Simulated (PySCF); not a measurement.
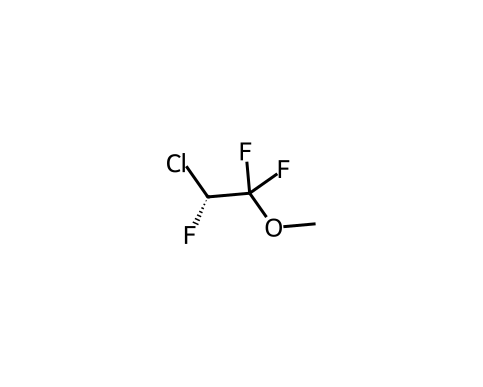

(Drawn from a calculation with PySCF.)

2D structure.

Question: Write the SMILES.

Answer: COC(F)(F)[C@H](F)Cl

Question: What is the molecular formula?

Answer: C3H4ClF3O.

Question: An optimisation with PBE0-D3(BJ)/def2-SVP gave a structure of which point group?

Answer: C1.

The PBE0-D3(BJ)/def2-SVP geometry optimisation behind this (12 atoms in its input) took 1.7 min (wall time) on one thread (processor not recorded).
